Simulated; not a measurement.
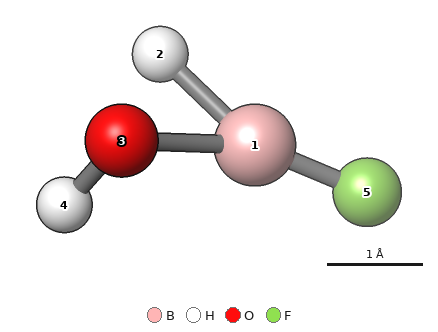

Figure 1. The starting structure (ball-and-stick view, seen at a tilt; atoms are numbered from 1 in the order of the input). Bond lengths as drawn: B–F 1.32 Å, B–H 1.39 Å, B–O 1.61 Å and H–O 1.01 Å.

## Geometry relaxation, with input and output: BH2OF

- system: BH2OF
- method: RHF/def2-SVP

The input holds or restrains some coordinates. It belongs to a series of runs on one base structure; here: pulled along the bonds that form and break, towards end A. Figures and captions count atoms from 1; the log counts them from 0 in places.

Input file
```yaml
crystal:
  periodic: [false, false, false]
  atoms:
    - { symbol: B, position_ang: [0.0, 0.0, 0.0] }
    - { symbol: H, position_ang: [0.7099, 0.0, 1.1951] }
    - { symbol: O, position_ang: [1.6038, 0.0, 0.1408] }
    - { symbol: H, position_ang: [1.9037, -0.9519, -0.0141] }
    - { symbol: F, position_ang: [-1.1431, 0.0, -0.66] }
basis:
  gaussian: { orbitals: def2-SVP }
hamiltonian:
  xc: hf
relax:
  f_tol: 0.15
  max_steps: 25
  restrain:
    - { distance: [1, 2], at: 2.21, k: 30.0 }
    - { distance: [0, 1], at: 1.19, k: 30.0 }
    - { distance: [0, 2], at: 1.41, k: 30.0 }
output:
  orbitals: {}
```

Command:
```bash
dft run input.yaml --threads 1 --pin off --max-ram 2048MiB --backend cpu --events-out ev --progress --plain --runs-dir out
```

The program's output
```
The last accepted step is kept in [file] (removed where the run ends without a failure and the disk answers)
Engine: dft, aarch64-unknown-linux-gnu
Functional definition: HF
  exchange = exact_x
  correlation = 0
559 factors; integrals over basis functions are off by at most 3.5e-4 eV
mean field evaluation 1: about -5435.8696 eV, gradient 3.7e1 eV
mean field evaluation 2: about -5435.8711 eV, gradient 3.7e1 eV
mean field evaluation 4: about -5438.7266 eV, gradient 3.2e0 eV
mean field evaluation 8: about -5438.8269 eV, gradient 8.5e-2 eV
mean field -5438.82683870 eV, -199.8731997530 hartree, gradient 2.3e-5 eV, S^2 0.000000; 0 other end points of the search recorded, 0 dependent functions left out
the calculation of the forces begins
reference -5438.82683870 eV, -199.8731997530 hartree; 12, 12 occupied and 40, 40 virtual orbitals, 559 factors
relax step   1: F+E_penalty+E_count = -5438.82683870 eV  Δ(F+E_penalty+E_count) = +0.000e0 eV  max|allowed force component| = 6.036e0 eV/Å  E_restraint = 11.47771038 eV  max|allowed force component, restraints' pulls added| = 2.547e1 eV/Å  Δτ_max = 0.0000 Å  (33 SCF iters, accepted)
  distance H 1 - O 2 = 1.3822 Å
  distance B 0 - H 1 = 1.3900 Å
  distance B 0 - O 2 = 1.6100 Å
these checks for a lower state are left out or cut short: starts, cluster_reference, orbital_swaps, neighbouring_geometries, increment
559 factors; integrals over basis functions are off by at most 4.1e-4 eV
mean field evaluation 16: about -5441.3798 eV, gradient 7.0e-3 eV
mean field -5441.38278625 eV, -199.9671290929 hartree, gradient 4.3e-5 eV, S^2 0.000000; 0 other end points of the search recorded, 0 dependent functions left out
the calculation of the forces begins
reference -5441.38278625 eV, -199.9671290929 hartree; 12, 12 occupied and 40, 40 virtual orbitals, 559 factors
relax step   2: F+E_penalty+E_count = -5441.38278625 eV  Δ(F+E_penalty+E_count) = -2.556e0 eV  max|allowed force component| = 4.521e0 eV/Å  E_restraint = 4.22851531 eV  max|allowed force component, restraints' pulls added| = 1.515e1 eV/Å  Δτ_max = 0.1949 Å  (30 SCF iters, accepted)
  distance H 1 - O 2 = 1.7218 Å
  distance B 0 - H 1 = 1.3037 Å
  distance B 0 - O 2 = 1.5849 Å
these checks for a lower state are left out or cut short: starts, cluster_reference, orbital_swaps, neighbouring_geometries, increment
559 factors; integrals over basis functions are off by at most 4.1e-4 eV
mean field -5443.33016486 eV, -200.0386939370 hartree, gradient 4.2e-5 eV, S^2 0.000000; 0 other end points of the search recorded, 0 dependent functions left out
the calculation of the forces begins
reference -5443.33016486 eV, -200.0386939370 hartree; 12, 12 occupied and 40, 40 virtual orbitals, 559 factors
relax step   3: F+E_penalty+E_count = -5443.33016486 eV  Δ(F+E_penalty+E_count) = -1.947e0 eV  max|allowed force component| = 4.085e0 eV/Å  E_restraint = 0.72544370 eV  max|allowed force component, restraints' pulls added| = 6.282e0 eV/Å  Δτ_max = 0.1970 Å  (29 SCF iters, accepted)
  distance H 1 - O 2 = 2.0254 Å
  distance B 0 - H 1 = 1.2645 Å
  distance B 0 - O 2 = 1.5035 Å
these checks for a lower state are left out or cut short: starts, cluster_reference, orbital_swaps, neighbouring_geometries, increment
559 factors; integrals over basis functions are off by at most 3.9e-4 eV
mean field -5444.62309224 eV, -200.0862081418 hartree, gradient 4.5e-5 eV, S^2 0.000000; 0 other end points of the search recorded, 0 dependent functions left out
the calculation of the forces begins
reference -5444.62309224 eV, -200.0862081418 hartree; 12, 12 occupied and 40, 40 virtual orbitals, 559 factors
relax step   4: F+E_penalty+E_count = -5444.62309224 eV  Δ(F+E_penalty+E_count) = -1.293e0 eV  max|allowed force component| = 1.759e0 eV/Å  E_restraint = 0.02580876 eV  max|allowed force component, restraints' pulls added| = 1.664e0 eV/Å  Δτ_max = 0.1947 Å  (28 SCF iters, accepted)
  distance H 1 - O 2 = 2.2042 Å
  distance B 0 - H 1 = 1.2273 Å
  distance B 0 - O 2 = 1.3928 Å
these checks for a lower state are left out or cut short: starts, cluster_reference, orbital_swaps, neighbouring_geometries, increment
559 factors; integrals over basis functions are off by at most 3.8e-4 eV
mean field evaluation 32: about -5444.0335 eV, gradient 1.6e1 eV
mean field -5444.81153049 eV, -200.0931331195 hartree, gradient 4.6e-5 eV, S^2 0.000000; 0 other end points of the search recorded, 0 dependent functions left out
the calculation of the forces begins
reference -5444.81153049 eV, -200.0931331195 hartree; 12, 12 occupied and 40, 40 virtual orbitals, 559 factors
relax step   5: F+E_penalty+E_count = -5444.81153049 eV  Δ(F+E_penalty+E_count) = -1.884e-1 eV  max|allowed force component| = 2.143e0 eV/Å  E_restraint = 0.04026889 eV  max|allowed force component, restraints' pulls added| = 2.213e0 eV/Å  Δτ_max = 0.1433 Å  (28 SCF iters, accepted)
  distance H 1 - O 2 = 2.2389 Å
  distance B 0 - H 1 = 1.2061 Å
  distance B 0 - O 2 = 1.3702 Å
these checks for a lower state are left out or cut short: starts, cluster_reference, orbital_swaps, neighbouring_geometries, increment
559 factors; integrals over basis functions are off by at most 3.6e-4 eV
mean field -5445.13132286 eV, -200.1048852727 hartree, gradient 5.1e-5 eV, S^2 0.000000; 0 other end points of the search recorded, 0 dependent functions left out
the calculation of the forces begins
reference -5445.13132286 eV, -200.1048852727 hartree; 12, 12 occupied and 40, 40 virtual orbitals, 559 factors
relax step   6: F+E_penalty+E_count = -5445.13132286 eV  Δ(F+E_penalty+E_count) = -3.198e-1 eV  max|allowed force component| = 1.376e0 eV/Å  E_restraint = 0.03781881 eV  max|allowed force component, restraints' pulls added| = 6.039e-1 eV/Å  Δτ_max = 0.2000 Å  (27 SCF iters, accepted)
  distance H 1 - O 2 = 2.2239 Å
  distance B 0 - H 1 = 1.1803 Å
  distance B 0 - O 2 = 1.3627 Å
these checks for a lower state are left out or cut short: starts, cluster_reference, orbital_swaps, neighbouring_geometries, increment
559 factors; integrals over basis functions are off by at most 3.9e-4 eV
mean field -5445.16419968 eV, -200.1060934733 hartree, gradient 2.1e-5 eV, S^2 0.000000; 0 other end points of the search recorded, 0 dependent functions left out
the calculation of the forces begins
reference -5445.16419968 eV, -200.1060934733 hartree; 12, 12 occupied and 40, 40 virtual orbitals, 559 factors
relax step   7: F+E_penalty+E_count = -5445.16419968 eV  Δ(F+E_penalty+E_count) = -3.288e-2 eV  max|allowed force component| = 1.394e0 eV/Å  E_restraint = 0.03703856 eV  max|allowed force component, restraints' pulls added| = 1.915e-1 eV/Å  Δτ_max = 0.0819 Å  (25 SCF iters, accepted)
  distance H 1 - O 2 = 2.2233 Å
  distance B 0 - H 1 = 1.1864 Å
  distance B 0 - O 2 = 1.3622 Å
these checks for a lower state are left out or cut short: starts, cluster_reference, orbital_swaps, neighbouring_geometries, increment
559 factors; integrals over basis functions are off by at most 3.9e-4 eV
mean field -5445.16536195 eV, -200.1061361861 hartree, gradient 5.1e-5 eV, S^2 0.000000; 0 other end points of the search recorded, 0 dependent functions left out
the calculation of the forces begins
reference -5445.16536195 eV, -200.1061361861 hartree; 12, 12 occupied and 40, 40 virtual orbitals, 559 factors
relax step   8: F+E_penalty+E_count = -5445.16536195 eV  Δ(F+E_penalty+E_count) = -1.162e-3 eV  max|allowed force component| = 1.243e0 eV/Å  E_restraint = 0.03708308 eV  max|allowed force component, restraints' pulls added| = 2.437e-2 eV/Å  Δτ_max = 0.0081 Å  (24 SCF iters, accepted)
  distance H 1 - O 2 = 2.2218 Å
  distance B 0 - H 1 = 1.1884 Å
  distance B 0 - O 2 = 1.3617 Å
559 factors; integrals over basis functions are off by at most 3.9e-4 eV
mean field evaluation 64: about -5445.1653 eV, gradient 1.5e-1 eV
```

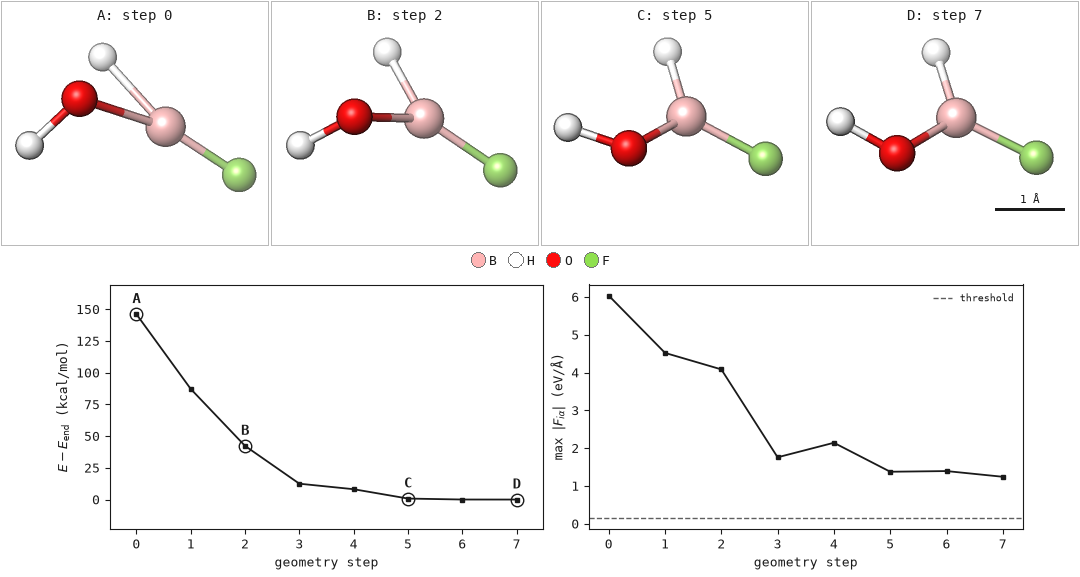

Figure 2. Frames of the restrained relaxation (ball-and-stick view, seen at a tilt) above the curves, on which the letters mark them (the first geometry is step 0 here and step 1 in the log).

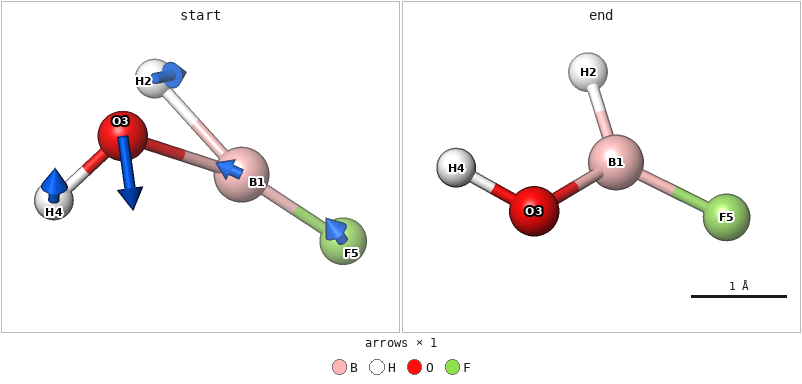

Figure 3. Before (left) and after (right) the restrained relaxation, at one scale (ball-and-stick view, seen at a tilt). The blue arrows give the displacements, at true length. The largest move after the best rigid fit is that of O3, 0.80 Å. Largest moves by element: O 0.80 Å, H 0.52 Å, F 0.35 Å, B 0.31 Å. Among the contacts that change: B1–O3 1.610 → 1.362 Å, B1–H2 1.390 → 1.188 Å, O3–H4 1.010 → 0.944 Å, B1–F5 1.320 → 1.310 Å. Among the angles that change: H2–B1–O3 54.3° → 121.1°, O3–B1–F5 155.0° → 118.3°, H2–B1–F5 150.7° → 120.6°. After 7 geometry steps the energy has fallen by 146.2 kcal/mol. The largest force component goes from 6 to 1.2 eV/Å. (Atoms are counted from 1 in the order of the input.)

```
mean field -5445.16536195 eV, -200.1061361861 hartree, gradient 5.1e-5 eV, S^2 0.000000; 1 other end points of the search recorded, 0 dependent functions left out
the calculation of the forces begins
reference -5445.16536195 eV, -200.1061361861 hartree; 12, 12 occupied and 40, 40 virtual orbitals, 559 factors
Total energy: -5445.16536195 eV, -200.1061361861 hartree
Atom 0 at     0.230730    -0.082198     0.186524 Å, force     1.243236    -0.352463    -0.648245 eV/Å
Atom 1 at     0.187357    -0.064332     1.373964 Å, force    -0.177245     0.050952     0.240329 eV/Å
Atom 2 at     1.378574    -0.407750    -0.469813 Å, force    -1.042788     0.294751     0.409419 eV/Å
Atom 3 at     2.106443    -0.609595     0.095703 Å, force    -0.020761     0.005992     0.005606 eV/Å
Atom 4 at    -0.828805     0.211974    -0.524578 Å, force    -0.002442     0.000767    -0.007109 eV/Å
Dipole moment:     0.358142    -0.098720     0.397717 e Å
```

Trajectory as extended XYZ (Å, eV, eV/Å), 8 frames, from step=1 to step=8
```
5
Properties=species:S:1:pos:R:3:forces:R:3 step=1 energy=-5438.82684
B     0.0000    0.0000    0.0000    2.1166   0.2949   6.0361
H     0.7099    0.0000    1.1951   -5.1877   0.1974   0.6722
O     1.6038    0.0000    0.1408    0.6949  -2.8413  -6.0012
H     1.9037   -0.9519   -0.0141   -0.3491   2.4400   0.1455
F    -1.1431    0.0000   -0.6600    2.7254  -0.0910  -0.8526
5
Properties=species:S:1:pos:R:3:forces:R:3 step=2 energy=-5441.38279
B     0.0600    0.0051    0.0770    4.2698  -0.1039   3.2044
H     0.5394    0.0062    1.2894   -4.5208   0.1622  -0.1478
O     1.6410   -0.0093   -0.0337   -2.6733  -1.6261  -3.8381
H     1.9109   -0.9513   -0.0223   -0.2788   1.5233  -0.1518
F    -1.0770   -0.0025   -0.6485    3.2030   0.0444   0.9333
5
Properties=species:S:1:pos:R:3:forces:R:3 step=3 energy=-5443.33017
B     0.1668   -0.0051    0.1238    3.1236   0.1701   1.3001
H     0.3612    0.0127    1.3731   -2.4568  -0.0621  -0.9818
O     1.6345   -0.0237   -0.2016   -4.0845  -1.2175  -1.5418
H     1.9054   -0.9366   -0.0266    0.0353   1.0714  -0.1186
F    -0.9936    0.0009   -0.6069    3.3825   0.0382   1.3421
5
Properties=species:S:1:pos:R:3:forces:R:3 step=4 energy=-5444.62309
B     0.2615    0.0172    0.1754    1.0953  -0.4363   0.1605
H     0.2280   -0.0129    1.4018   -0.6399   0.1000  -0.6850
O     1.5415   -0.0650   -0.3675   -1.7588  -1.5059   0.4957
H     1.8959   -0.8935    0.0060    0.0888   1.4729  -0.4934
F    -0.8527    0.0023   -0.5539    1.2147   0.3694   0.5222
5
Properties=species:S:1:pos:R:3:forces:R:3 step=5 energy=-5444.81153
B     0.2575   -0.1213    0.1884    0.2533   2.1432  -0.8115
H     0.1869   -0.0009    1.3865   -0.1835  -0.7931  -0.1165
O     1.4755   -0.1464   -0.4387   -0.9137  -2.0836   1.2029
H     1.9945   -0.8012    0.0539    0.0246   1.2230  -0.7100
F    -0.8401    0.1179   -0.5283    0.8193  -0.4895   0.4350
5
Properties=species:S:1:pos:R:3:forces:R:3 step=6 energy=-5445.13132
B     0.2266   -0.0765    0.2064    1.3765  -0.0955  -0.9908
H     0.1645   -0.0395    1.3845   -0.2329  -0.0875   0.4374
O     1.3972   -0.3304   -0.4436   -1.3759   0.0800   0.0182
H     2.1127   -0.6814    0.0501    0.1816   0.0861   0.3822
F    -0.8267    0.1759   -0.5356    0.0507   0.0169   0.1530
5
Properties=species:S:1:pos:R:3:forces:R:3 step=7 energy=-5445.16420
B     0.2291   -0.0815    0.1910    1.3942  -0.3916  -0.6843
H     0.1828   -0.0624    1.3764   -0.1779   0.0493   0.2866
O     1.3766   -0.4060   -0.4674   -1.0851   0.3005   0.3686
H     2.1088   -0.6119    0.0883    0.0354  -0.0058   0.0820
F    -0.8230    0.2098   -0.5265   -0.1668   0.0477  -0.0529
5
Properties=species:S:1:pos:R:3:forces:R:3 step=8 energy=-5445.16536
B     0.2307   -0.0822    0.1865    1.2432  -0.3525  -0.6482
H     0.1874   -0.0643    1.3740   -0.1772   0.0510   0.2403
O     1.3786   -0.4078   -0.4698   -1.0428   0.2948   0.4094
H     2.1064   -0.6096    0.0957   -0.0208   0.0060   0.0056
F    -0.8288    0.2120   -0.5246   -0.0024   0.0008  -0.0071
```

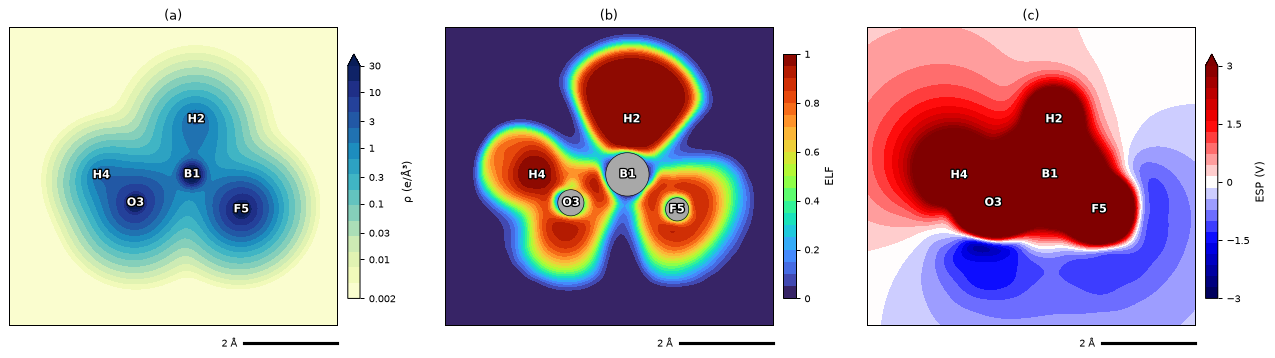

Figure 4. (a) electron density; (b) ELF; (c) electrostatic potential on the molecular plane. Grey discs, where drawn, cover atomic cores. Atoms in the plane: B, H, O and F. B–H (1.19 Å): ρ is about 1.3 e/Å³ halfway; the ELF climbs to about 1 towards the hydrogen; a covalent bond by its length.

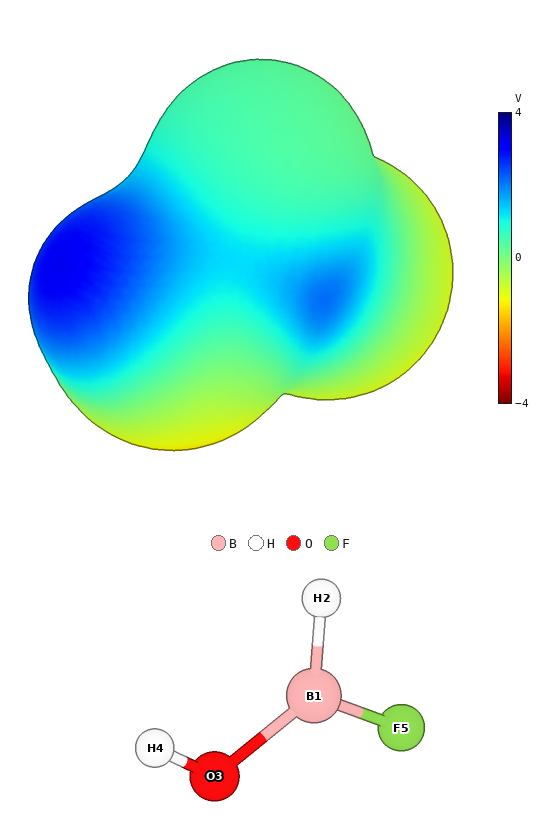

Figure 5. The electrostatic potential painted on the density surface at 0.002 e/bohr³, seen at a tilt; the colour scale runs from red (negative) to blue (positive). The bare structure is drawn below in the same view.

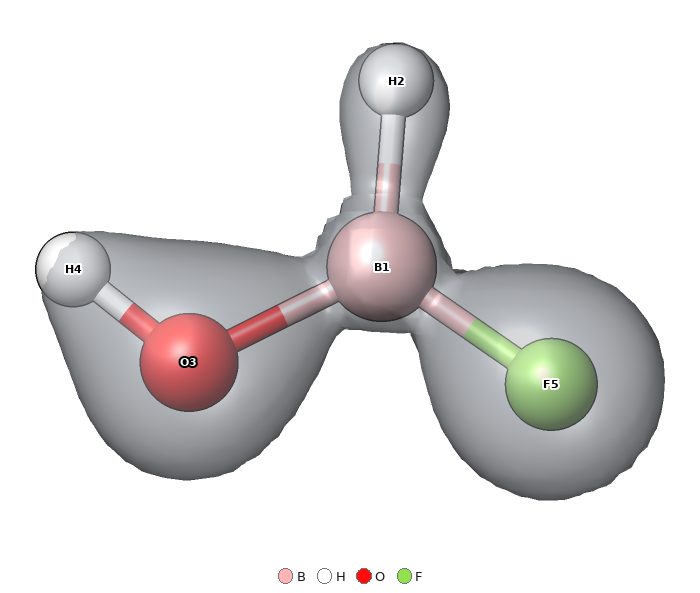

Figure 6. Isosurface of the electron density at 1 e/Å³ (grey), seen face on. At this value the surface is in one piece. On the grid the lowest density along these lines, outside the cores, is 1.6 e/Å³ (B–F, 1.31 Å), 1.5 e/Å³ (B–O, 1.36 Å), 2.5 e/Å³ (O–H, 0.94 Å) and 1.3 e/Å³ (B–H, 1.19 Å).

Results in brief

- outcome: converged under the restraints of the input
- total energy: −5445.1654 eV
- mean-field energy: −5445.1654 eV
- largest force (length of the vector) at the end, held atoms and coordinates included: 1.446 eV/Å
- hardware: 1 thread of Arm Neoverse V1, 24 GiB of memory available, shared host
- wall time: 4.8 s
- peak memory: 0.11 GiB
